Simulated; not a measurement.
**AlS: geometry relaxation**

AlS, multiplicity 2, SMILES [Al]=[S], computed with UHF/6-31G*.

Figures and captions count atoms from 1; the log counts them from 0 in places.

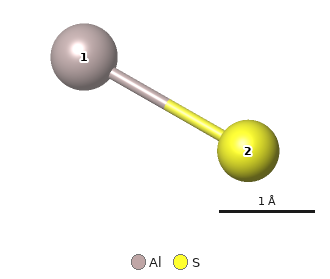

**Figure 1.** The starting structure (ball-and-stick view, seen at an oblique angle; atoms are numbered from 1 in the order of the input). Sticks mark near contacts. Bond lengths as drawn: Al–S 2.05 Å.

**Input file**
```yaml
crystal:
  periodic: [false, false, false]
  atoms:
    - { symbol: Al, position_ang: [0.0, 0.0, 0.01343721] }
    - { symbol: S, position_ang: [0.0, 0.0, 2.06782279] }
magnetization:
  spin_polarized: true
  initial_magnetization: 1
basis:
  gaussian: { orbitals: "6-31G*" }
hamiltonian:
  xc: hf
relax:
  f_tol: 0.002
  max_steps: 150
```

Machine: 1 thread of Arm Neoverse N1, 54 GiB of memory available, shared host.

Launch command:
```bash
dft run input.yaml --threads 1 --pin off --max-ram 2560MiB --backend cpu --events-out ev --progress --plain --runs-dir out
```

**Output**
```
The last accepted step is kept in [file] (removed where the run ends without a failure and the disk answers)
Engine: dft, aarch64-unknown-linux-gnu
Functional definition: HF
  exchange = exact_x
  correlation = 0
342 factors; integrals over basis functions are off by at most 1.8e-4 eV
mean field evaluation 1: about -17397.5161 eV, gradient 1.4e1 eV
mean field evaluation 2: about -17397.5328 eV, gradient 1.4e1 eV
mean field evaluation 4: about -17399.4489 eV, gradient 1.6e0 eV
mean field evaluation 8: about -17399.5177 eV, gradient 2.3e-1 eV
mean field evaluation 16: about -17397.4659 eV, gradient 1.2e1 eV
mean field evaluation 32: about -17398.4835 eV, gradient 6.6e0 eV
mean field evaluation 64: about -17395.1851 eV, gradient 4.9e0 eV
mean field evaluation 96: about -17399.1550 eV, gradient 2.7e-5 eV
mean field -17399.52311454 eV, -639.4206806388 hartree, gradient 3.1e-5 eV, S^2 0.773133; 2 other end points of the search recorded, 0 dependent functions left out
the calculation of the forces begins
reference -17399.52311454 eV, -639.4206806388 hartree; 15, 14 occupied and 23, 24 virtual orbitals, 342 factors
relax step   1: F+E_penalty+E_count = -17399.52311454 eV  Δ(F+E_penalty+E_count) = +0.000e0 eV  max|allowed force component| = 5.302e-1 eV/Å  Δτ_max = 0.0000 Å  (223 SCF iters, accepted)
these checks for a lower state are left out or cut short: starts, cluster_reference, orbital_swaps, neighbouring_geometries, increment
342 factors; integrals over basis functions are off by at most 2.1e-4 eV
mean field evaluation 128: about -17399.5310 eV, gradient 2.2e-5 eV
mean field -17399.53097345 eV, -639.4209694484 hartree, gradient 2.2e-5 eV, S^2 0.769865; 0 other end points of the search recorded, 0 dependent functions left out
the calculation of the forces begins
reference -17399.53097345 eV, -639.4209694484 hartree; 15, 14 occupied and 23, 24 virtual orbitals, 342 factors
relax step   2: F+E_penalty+E_count = -17399.53097345 eV  Δ(F+E_penalty+E_count) = -7.859e-3 eV  max|allowed force component| = 1.426e-3 eV/Å  Δτ_max = 0.0143 Å  (51 SCF iters, accepted)
342 factors; integrals over basis functions are off by at most 2.1e-4 eV
mean field evaluation 160: about -17398.9417 eV, gradient 2.9e0 eV
mean field evaluation 192: about -17399.2405 eV, gradient 1.4e0 eV
mean field evaluation 224: about -17398.9933 eV, gradient 1.9e0 eV
mean field -17399.53097345 eV, -639.4209694484 hartree, gradient 2.2e-5 eV, S^2 0.769865; 3 other end points of the search recorded, 0 dependent functions left out
the calculation of the forces begins
reference -17399.53097345 eV, -639.4209694484 hartree; 15, 14 occupied and 23, 24 virtual orbitals, 342 factors
Total energy: -17399.53097345 eV, -639.4209694484 hartree
Atom 0 at     0.000000    -0.000000     0.027740 Å, force     0.000000    -0.000000     0.001426 eV/Å
Atom 1 at    -0.000000     0.000000     2.053520 Å, force     0.000000     0.000000    -0.001426 eV/Å
Dipole moment:     0.000000     0.000000    -1.048503 e Å
```

**Trajectory as extended XYZ (Å, eV, eV/Å), 2 frames, from step=1 to step=2**
```
2
Properties=species:S:1:pos:R:3:forces:R:3 step=1 energy=-17399.52311
Al    0.0000    0.0000    0.0134    0.0000   0.0000   0.5302
S     0.0000    0.0000    2.0678    0.0000   0.0000  -0.5302
2
Properties=species:S:1:pos:R:3:forces:R:3 step=2 energy=-17399.53097
Al    0.0000    0.0000    0.0277    0.0000   0.0000   0.0014
S     0.0000    0.0000    2.0535    0.0000   0.0000  -0.0014
```

**Results in brief**

| quantity | value |
| --- | --- |
| outcome | converged |
| total energy | −17399.5310 eV |
| ⟨S²⟩ | 0.770 |
| SCF solution under orbital rotations | stable |
| largest force (length of the vector) at the end | 0.001 eV/Å |
| wall time | 3.5 s |
| peak memory | 0.078 GiB |
